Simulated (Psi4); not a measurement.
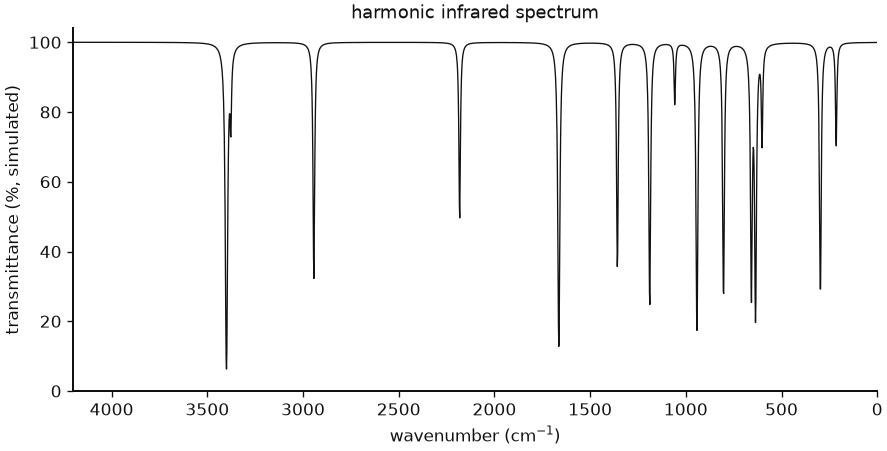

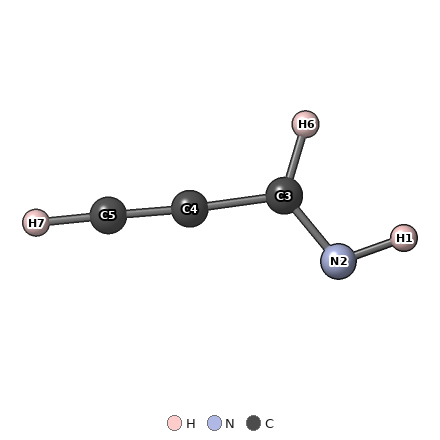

Infrared spectrum of C₃H₃N, SMILES [H]/N=C/C#C. Unscaled harmonic wavenumbers and double-harmonic intensities, SVWN-RPA/pcseg-1 with Psi4 1.11, at a geometry relaxed at this level, isolated molecule. Lorentzian lines of 8 cm⁻¹ full width. Close modes add up in the curve.

> Which lines are the most intense?

3400.0 cm⁻¹ (83.9 km/mol), 1663.5 cm⁻¹ (62.2 km/mol) and 941.9 cm⁻¹ (53.1 km/mol).

> List the modes.

| cm⁻¹ | km/mol |
| --- | --- |
| 214.4 | 10.7 |
| 297.0 | 39.3 |
| 601.8 | 10.0 |
| 635.8 | 47.8 |
| 657.3 | 39.9 |
| 803.1 | 40.3 |
| 941.9 | 53.1 |
| 1057.8 | 5.9 |
| 1188.5 | 42.8 |
| 1357.5 | 31.5 |
| 1663.5 | 62.2 |
| 2181.6 | 21.4 |
| 2943.4 | 34.3 |
| 3377.4 | 7.3 |
| 3400.0 | 83.9 |

Caveats: double-zeta basis.

The Psi4 run behind this (7 atoms in its input) took 61 s (wall time) on one thread of Intel Xeon Platinum 8259CL (Skylake/Cascade Lake). Command: `psi4 -n 1 c3h3n.in c3h3n.out`. The host was shared with other jobs, which can slow a run.
